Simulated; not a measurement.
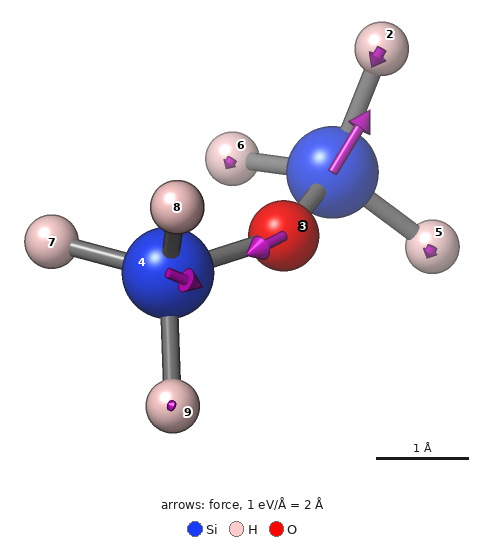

Starting geometry of Si2H6O with the computed forces as purple arrows. The picture is a ball-and-stick view, seen from a free direction.

Level of theory: RKS PBE0-D4/def2-TZVP. Set-up: force threshold 0.005 eV/Å; at most 200 steps.

**What follows when this structure is relaxed?**

It isn't relaxed: the largest force vector, on a Si atom, is 0.41 eV/Å. The final displacements have little in common with the starting forces (cosine between the two patterns 0.02). The energy falls by 0.59 kJ/mol in 21 accepted moves (29 points after the start). The largest force component goes from 0.36 to 0.00086 eV/Å. The line search rejected the trial steps at points 4, 13, 14, 18, 19, 21, 22, 25 of the run, counted from 0. The forces were under the threshold at step 3 (counted from 0), but the run went on from there. The largest move after the best rigid fit is that of an H atom, 0.33 Å. Largest moves by element: H 0.33 Å, O 0.31 Å, Si 0.05 Å. Some distances before and after: O–Si 1.627 → 1.634 Å. Among other motions, groups turn about O–Si by about 45°, O–Si by about 30°.

Cost: the PBE0-D4/def2-TZVP relaxation behind this (9 atoms in its input) took 91 s of wall time on 4 threads of AMD EPYC. Command: `dft run in.yaml --threads 4 --pin off --events-out ev --progress --plain --max-ram 9574MiB`. The host was shared, and the program was a development build.
